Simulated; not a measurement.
# A vibronic line shape, S = 16.8

A model of a colour centre with displaced harmonic modes; the modes are chosen for illustration and stand for no material. The left panel shows six vibrations and how strongly an electronic transition excites each, the right one the spectrum that follows, at 0 K and 600 K. The transition without any vibration lies at 1.693 eV (dashed).

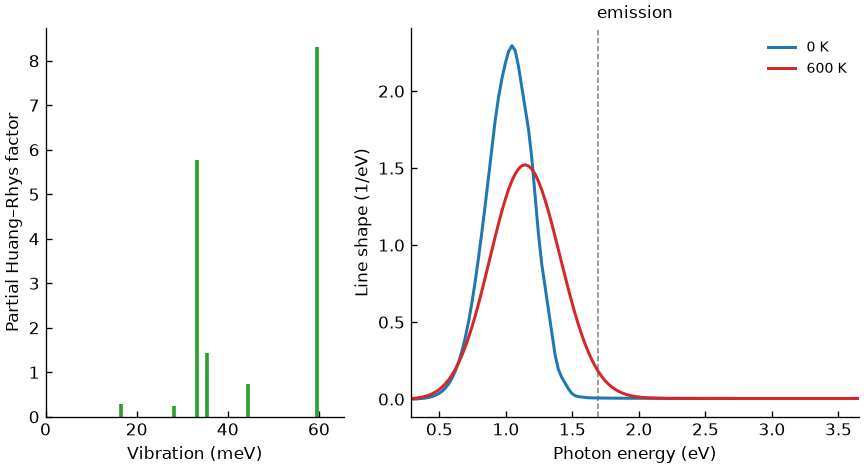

The Huang–Rhys factors add up to 16.81, the mean number of quanta that the transition leaves behind at low temperature. The mode at 59.6 meV carries the largest part of the relaxation energy, which is 0.78 eV in all. At absolute zero the zero-phonon line has a share exp(−16.81) = 5.0 × 10⁻⁸ of the line shape, before the factor of the photon energy that emission and absorption add, so the spectrum is all sideband. From 0 K to 600 K the emission's width at half height goes from 375 to 600 meV.

Unless a measurement is named, the values are calculated.

Run time: 1.3 s on 1 thread of AMD EPYC 7R43 (Zen 3), shared host (sum-sidebands (post-processing)).
